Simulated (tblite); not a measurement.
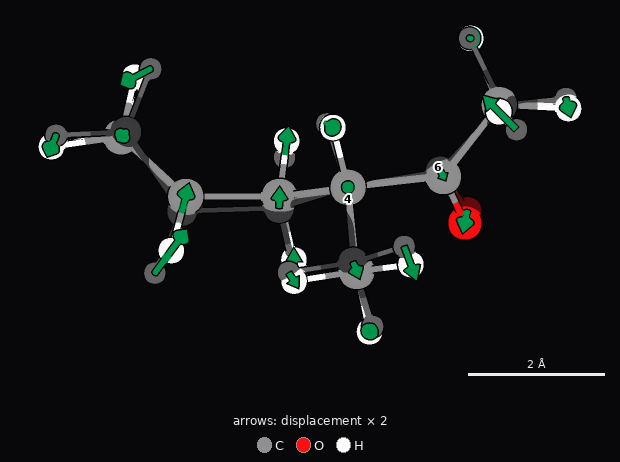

This is a relaxation of C7H12O (charge +1, multiplicity 2). The starting structure is drawn faded, the final one solid; green arrows show the displacements, magnified 2 times. The two geometries are superimposed by the best rigid fit.

A ball-and-stick model, seen at a tilt.

Theory: tblite 0.8.0, GFN2-xTB geometry optimisation, gas phase. 

Question: Which element moves most?

Answer: Hydrogen: up to 0.59 Å, against 0.27 Å for carbon.

Question: What happened in the run?

Answer: The atom that moves furthest after the best rigid fit is an H atom (0.59 Å). Largest moves by element: H 0.59 Å, C 0.27 Å, O 0.22 Å. Near-neighbour distances that change, for instance: C–C 1.428 → 1.334 Å, C–C 1.516 → 1.567 Å, C–O 1.228 → 1.183 Å, C–C 1.511 → 1.493 Å. Bond angles that change, for instance: C–C–O 120.0° → 127.1°, C–C–C 117.2° → 112.0°, C–C–H 120.0° → 115.1°. Among other motions, groups turn about C–C by about 25°. Over 94 geometry steps the energy falls by 0.476 eV. The run took 0.65 s on 1 thread of Arm Neoverse V1, with other jobs on the host.
